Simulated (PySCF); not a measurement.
```xyz
11

F     0.9047   -2.1050   -0.2936
C     0.4045   -0.8664   -0.2309
C     0.3667    0.0954    0.9693
C    -0.9096    0.7178    0.4198
C    -0.1894    1.0809   -0.8516
C     1.1131    0.4543   -0.2907
C    -0.8716   -0.2477   -0.7872
F    -1.9063   -0.8102   -1.4076
H     0.7213   -0.0600    1.9729
H    -1.7859    1.0930    0.9106
H     2.1578    0.6506   -0.4368
```

Geometry: GFN2-xTB.

All numbers below come from UKS B3LYP, pcH-1 on C F H, non-relativistic, mean-field spin-orbit, GIAO in PySCF.

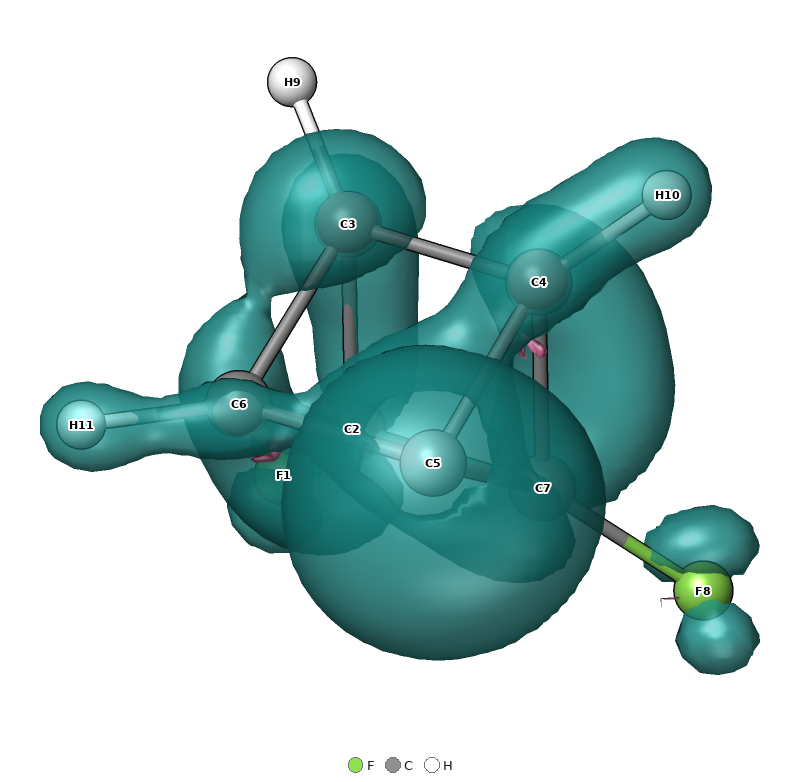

C$_{6}$H$_{3}$F$_{2}$ (doublet). Isosurfaces of the spin density at +0.02 (teal) and −0.02 e/Å³ (pink), seen at a tilt.

Describe the spin distribution.

Answer. The unpaired spin (1 electron) lies mostly on C5 (about 0.6) and C7 (about 0.1), in electrons by Hirshfeld's partition.

Cost: the PySCF run behind this (11 atoms in its input) took 41 s of wall time on one thread of Arm Neoverse V1, with a peak memory of 0.87 GiB. The host was shared with other jobs.
